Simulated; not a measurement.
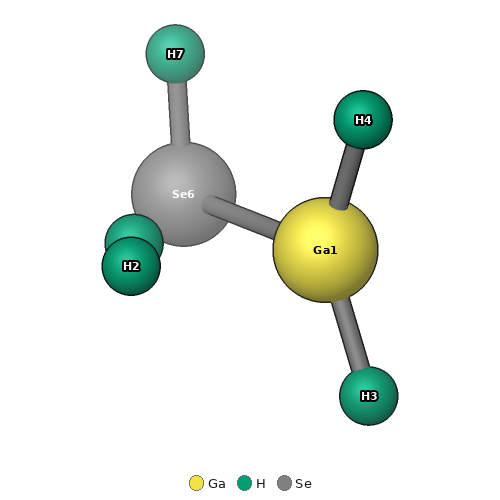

The system is the reacting system GaH5Se (fragments GaH₃ + H₂Se where the first distance is long, GaH₃Se + H₂ where the second is long); the picture shows the reference structure. Coordinates scanned: (1) distance Ga1–Se6 (bond that forms); (2) distance H5–Se6 (bond that breaks). Relaxed at each point: all other coordinates. Grid: 9 × 9 points. Points are written as (first, second). Energies: kJ/mol, counted from a guessed transition structure relaxed with its forming and breaking bonds held. Energies and slopes of some neighbouring points disagree (a jump in structure or state, or too coarse a mesh). The reference is spin-restricted, so regions where a bond is pulled apart into radicals lie too high. Method: RKS BHLYP-D4/def2-SVP.

Its coordinates:

```yaml
atoms:
  - { symbol: Ga, position_ang: [-0.9775, -0.2644, -0.3357] }
  - { symbol: H, position_ang: [0.7790, -0.2150, -1.3333] }
  - { symbol: H, position_ang: [-1.3829, -1.7428, -0.4870] }
  - { symbol: H, position_ang: [-1.5450, 1.1397, -0.6199] }
  - { symbol: H, position_ang: [1.0189, -0.1814, -0.3851] }
  - { symbol: Se, position_ang: [1.0643, -0.0990, 1.6095] }
  - { symbol: H, position_ang: [1.0435, 1.3629, 1.5515] }
```

Range: distance Ga1–Se6 (bond that forms) from 2.178 to 3.978 Å; distance H5–Se6 (bond that breaks) from 1.359 to 2.859 Å.

### What landscape does the calculation give?

The lowest grid point is at (2.312 Å, 2.859 Å), −129 kJ/mol from a guessed transition structure relaxed with its forming and breaking bonds held. It lies in a valley that leaves the map towards separated partners. Some other grid points that lie below all their computed neighbours, which need not make them true minima: (2.706 Å, 1.470 Å) (42 kJ/mol higher). The highest grid point, (3.978 Å, 2.859 Å), lies 296 kJ/mol above the lowest.

| second ↓, first → | 2.178 | 2.312 | 2.496 | 2.706 | 2.935 | 3.178 | 3.434 | 3.701 | 3.978 |
| --- | --- | --- | --- | --- | --- | --- | --- | --- | --- |
| 2.859 | −114 | −129 | −117 | −80 | −29 | 25 | 78 | 125 | 167 |
| 2.628 | −110 | −126 | −110 | −74 | −24 | 29 | 79 | 124 | 160 |
| 2.406 | −103 | −119 | −97 | −63 | −16 | 34 | 80 | 118 | 147 |
| 2.193 | −88 | −105 | −76 | −46 | −4 | 39 | 76 | 103 | 122 |
| 1.990 | −62 | −48 | −47 | −25 | 7 | 37 | 59 | 74 | 85 |
| 1.799 | −18 | −4 | −15 | −8 | 4 | −1 | 7 | 15 | 21 |
| 1.624 | 26 | −22 | −53 | −64 | −63 | −57 | −48 | −40 | −34 |
| 1.470 | 4 | −44 | −76 | −88 | −86 | −80 | −71 | −64 | −57 |
| 1.359 | 19 | −30 | −62 | −74 | −73 | −66 | −58 | −50 | −43 |

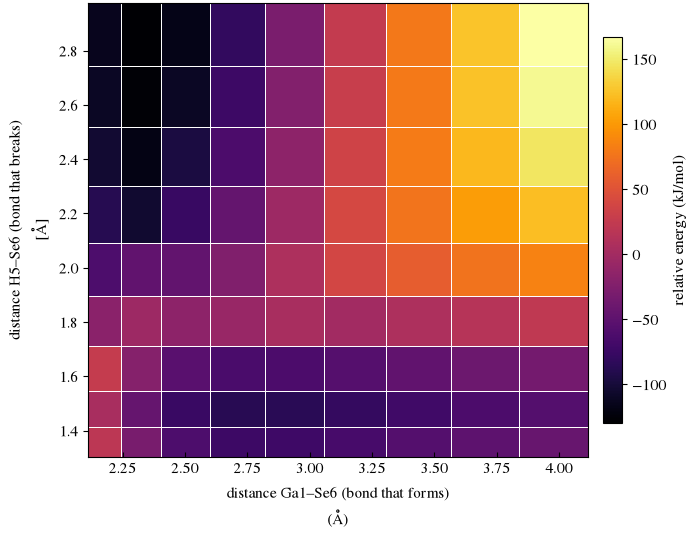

Drawn: one coloured cell a grid point.

Each point was launched as `dft run input.yaml --threads 1 --pin off --max-ram 2560MiB --backend cpu --events-out ev --progress --plain --runs-dir out`. The whole map (81 points run) took 20 min on 1 thread of Arm Neoverse V2 (shared host).
